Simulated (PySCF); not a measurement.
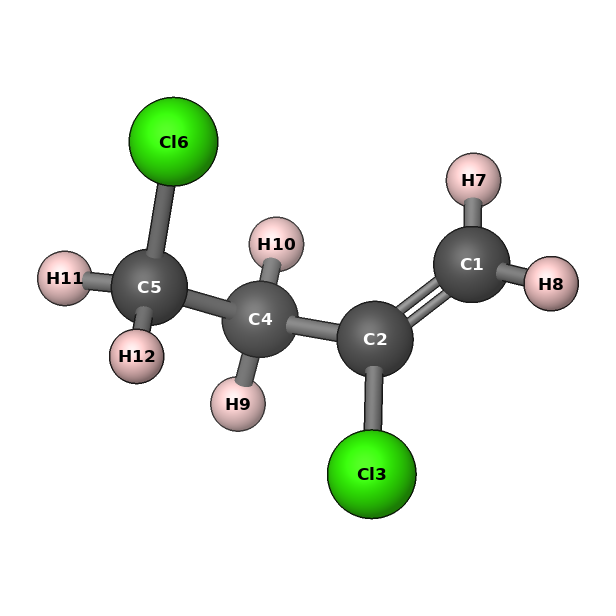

Computed geometry: GFN2-xTB optimisation. No frequency run is at hand to confirm it as a minimum. Electric field gradients from the ground-state density, B3LYP/pcJ-1 (PySCF 2.14.0), non-relativistic apart from any core potentials.

Give the largest field-gradient component, the quadrupole coupling constant and the asymmetry for 35Cl at Cl3 (Q = −81.7 mb), 35Cl at Cl6 (Q = −81.7 mb).

```json
{"atom": "Cl3", "V_zz (a.u.)": "3.704", "e²qQ/h (MHz)": "−71.1", "η": "0.11"}
{"atom": "Cl6", "V_zz (a.u.)": "3.915", "e²qQ/h (MHz)": "−75.1", "η": "0.03"}
```

Run time: the B3LYP/pcJ-1 indirect spin-spin coupling run behind this (12 atoms in its input) took 55 s (wall time) on one thread (processor not recorded).
